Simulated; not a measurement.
# Bi₂Te₂Se quintuple layer monolayer from above and from the side

Bi₂Te₂Se quintuple layer monolayer; a = 4.273 Å in the plane. Cell and atoms were relaxed with PBE with D3(BJ) dispersion.

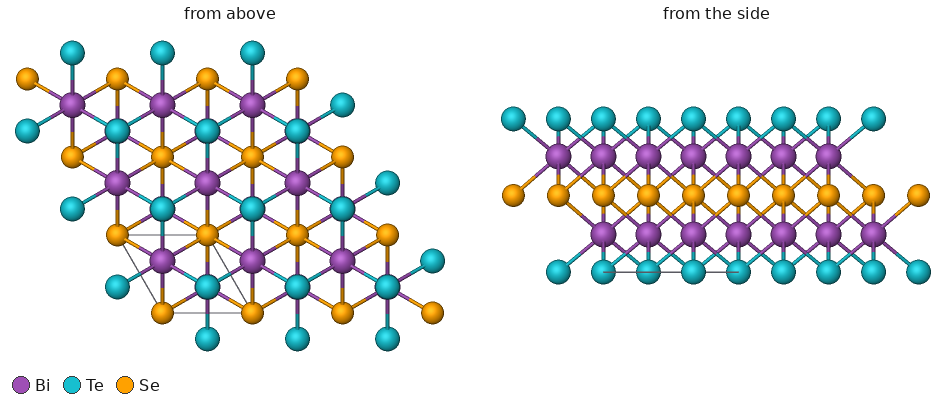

From bottom to top the planes hold Te, Bi, Se, Bi, Te, and the layer measures 7.26 Å from the lowest to the highest nuclei. Around each Bi lie three Te and three Se, at the corners of an octahedron, 3.04–3.08 Å away. Seen from above, the upper and lower neighbours of Bi show at different places, turned by about 60°, which tells the octahedron from a prism.

Run time: 67 s on 4 threads of Arm Neoverse V1, shared host (cell relaxation, PBE-D3(BJ), Bi2Te2Se, 5 atoms, k-mesh 12×12×1, cutoff 420 eV).
